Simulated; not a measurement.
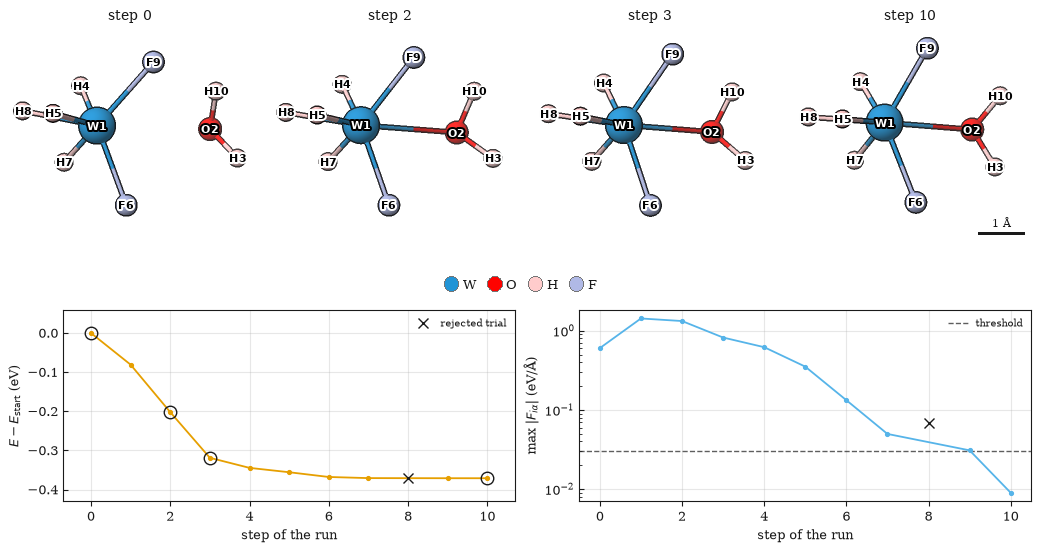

Frames of a relaxation of WH₆OF₂, marked on the history of the run. The picture is a ball-and-stick view, seen at a tilt.

The run was meant to prepare an end point of a later path (reaction) calculation, from a guessed geometry; whether the relaxed structure still is that end point isn't judged here.

All numbers below come from RKS PBE-D4/def2-SVP. Settings: no spin polarisation; force threshold 0.03 eV/Å; at most 50 steps.

> What happens along the run?

The energy falls by 0.371 eV in 9 accepted moves (10 points after the start). The largest force component goes from 0.6 to 0.009 eV/Å. The line search rejected the trial step at point 8 of the run, counted from 0. The largest moves after the best rigid fit, 0.54 Å, are those of O2 and H3. By element the largest moves are H 0.54 Å, O 0.54 Å, F 0.33 Å, W 0.21 Å. Near-neighbour distances that change, for instance: W1–O2 3.124 → 2.391 Å, W1–H3 3.481 → 2.890 Å, W1–H10 3.047 → 2.889 Å, W1–F9 1.873 → 1.902 Å. New bonds form, among them: W1–O2 (3.12 → 2.39 Å). Bond angles that change, for instance: F6–W1–F9 117.4° → 126.5°, H5–W1–F6 103.3° → 97.0°, F6–W1–H8 122.0° → 116.0°. Cost: 27 s on 2 threads of Arm Neoverse V1, with other jobs on the host, peak memory 0.14 GiB. From step 0 to 2: O2 moves most (0.40 Å), energy −0.202 eV. From step 2 to 3: H3 moves most (0.19 Å), energy −0.117 eV. From step 3 to 10: H3 moves most (0.27 Å), energy −0.052 eV.

```json
{"step": "0", "E − E(0), eV": "0.0000", "largest force component, eV/Å": "0.6036", "note": ""}
{"step": "1", "E − E(0), eV": "-0.0808", "largest force component, eV/Å": "1.4296", "note": ""}
{"step": "2", "E − E(0), eV": "-0.2022", "largest force component, eV/Å": "1.3266", "note": ""}
{"step": "3", "E − E(0), eV": "-0.3189", "largest force component, eV/Å": "0.8212", "note": ""}
{"step": "4", "E − E(0), eV": "-0.3446", "largest force component, eV/Å": "0.6203", "note": ""}
{"step": "5", "E − E(0), eV": "-0.3557", "largest force component, eV/Å": "0.3523", "note": ""}
{"step": "6", "E − E(0), eV": "-0.3679", "largest force component, eV/Å": "0.1328", "note": ""}
{"step": "7", "E − E(0), eV": "-0.3707", "largest force component, eV/Å": "0.0498", "note": ""}
{"step": "8", "E − E(0), eV": "-0.3705", "largest force component, eV/Å": "0.0677", "note": "rejected"}
{"step": "9", "E − E(0), eV": "-0.3710", "largest force component, eV/Å": "0.0309", "note": ""}
{"step": "10", "E − E(0), eV": "-0.3711", "largest force component, eV/Å": "0.0090", "note": ""}
```
